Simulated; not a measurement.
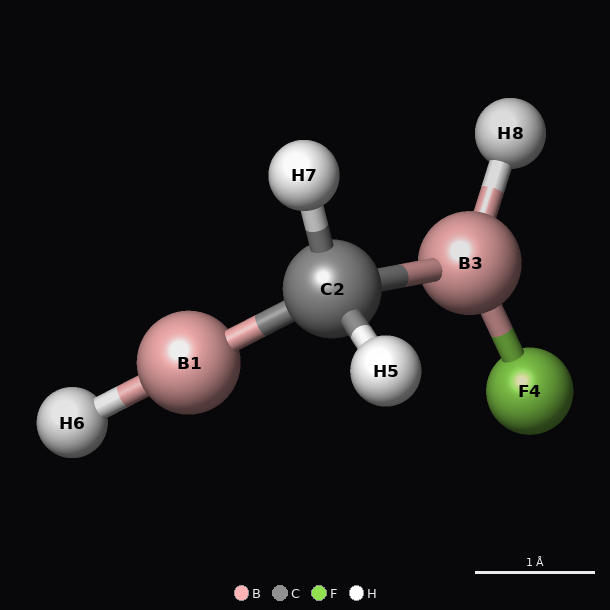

Orthographic view with a scale bar. The species has charge +1 and is a spin singlet. The computed structure is the end point of a PBE0-D4/def2-TZVP optimisation. No frequency run is at hand to confirm it as a minimum.

Reconstruct the coordinates (Å) as seen: x to the right, y up, z towards the viewer, origin at the mean of the atomic positions.

```xyz
8
CH4B2F
B   -1.35  -0.52   0.08
C   -0.14   0.10   0.54
B    1.02   0.32  -0.60
F    1.52  -0.76  -1.10
H    0.31  -0.59   1.28
H   -2.34  -1.03  -0.32
H   -0.38   1.06   1.03
H    1.36   1.41  -0.91
```

A run of the PBE0-D4/def2-TZVP calculation behind this (8 atoms in its input) took 33 s of wall time on 2 threads of Arm Neoverse V1. The host was shared, so the time is rough. The program was a development build.
